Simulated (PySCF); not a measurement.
C$_{4}$H$_{12}$OSSi (SMILES CCS[SiH2]COC)

The calculation's input:

```
{"job": {"kind": "nmr", "xc": "PBE0", "basis": "pcSseg-1"}, "charge": 0, "multiplicity": 1}
C      3.511730     0.482578    -0.549395
C      2.885958    -0.841802    -0.163082
S      1.446805    -0.634476     0.952277
Si    -0.086130    -0.111443    -0.449481
C     -1.704431    -0.031537     0.530927
O     -2.698999     0.245272    -0.432464
C     -3.986702     0.354773     0.117276
H      4.400530     0.308061    -1.152583
H      2.812657     1.085347    -1.123490
H      3.797731     1.036013     0.341389
H      2.549277    -1.396247    -1.037208
H      3.590157    -1.452903     0.399163
H     -0.132242    -1.158026    -1.468247
H      0.200798     1.186911    -1.058447
H     -1.685239     0.755398     1.297663
H     -1.924794    -0.975195     1.048995
H     -4.038497     1.177844     0.841122
H     -4.280742    -0.574293     0.621591
H     -4.667672     0.552974    -0.708305
```

Run with:

```sh
OMP_NUM_THREADS=1 python probes_run.py task.json out
```

Geometry: GFN2-xTB.

These are results of PBE0/pcSseg-1, SCF density, gas phase, non-relativistic (PySCF 2.14.0), not measurements.

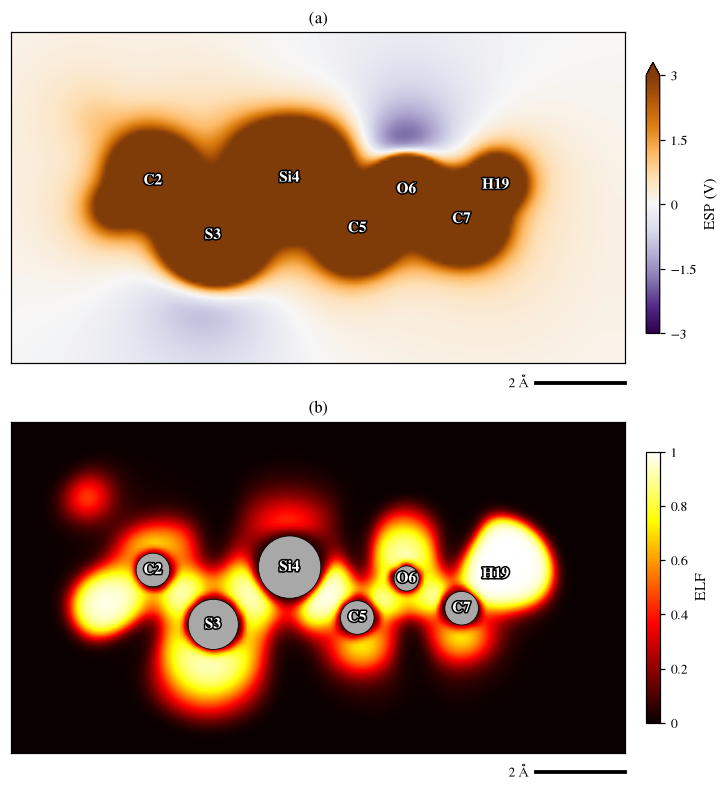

Figure 1. (a) molecular electrostatic potential; (b) ELF on the plane of atoms S3, Si4 and C5. Grey discs cover the atomic cores in the ELF map.

### What does the map show?

- The plane passes through C, S, Si, O and H nuclei.
- C–O (1.40 Å): the ELF peaks at about 0.90 between the atoms; a shared but strongly polarised pair.
- C–S (1.83 Å): the ELF peaks at about 0.90 between the atoms, as expected for a covalent bond.
- C–Si (1.89 Å): the ELF peaks at about 1 between the atoms, as expected for localised, covalent bonding.
- Si–S (2.14 Å): the ELF peaks at about 0.95 between the atoms, as expected for a covalent bond.
- C–H (1.09 Å): the ELF climbs to about 1 towards the hydrogen, as it does in any bond to H; a covalent bond by its length.
- The ELF also peaks beside S3 and O6, away from the bonds: lone-pair regions.
- In this plane, outside the dense part of the molecule, the potential is most negative (−1.8 V) near O6.

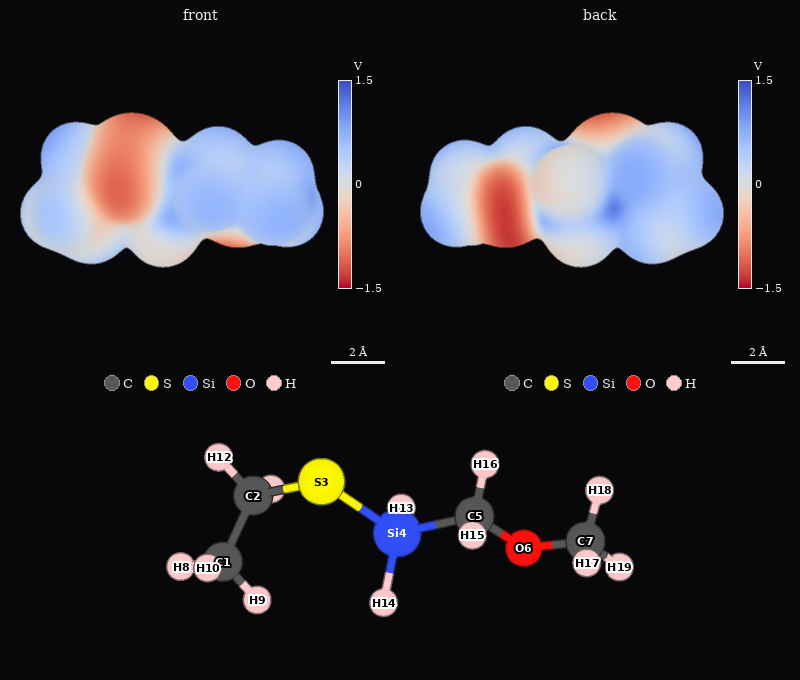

Figure 2. The electrostatic potential painted on the density surface at 0.002 e/bohr³, seen from the front and from behind; red is negative and blue positive. The bare structure is drawn below in the same view.

### Where is the surface potential most negative and most positive?

The most negative region (about −1.3 V) lies over O6, the most positive (about +0.9 V) over C2 and Si4. O6 is a likely acceptor of a hydrogen bond.

### What dipole moment does the calculation give?

Its dipole moment is 0.35 D.

Cost: the PBE0/pcSseg-1 NMR shielding run behind this (19 atoms in its input) took 41 s of wall time on one thread of Arm Neoverse V1, with a peak memory of 0.89 GiB. The host was shared with other jobs, which can slow a run.
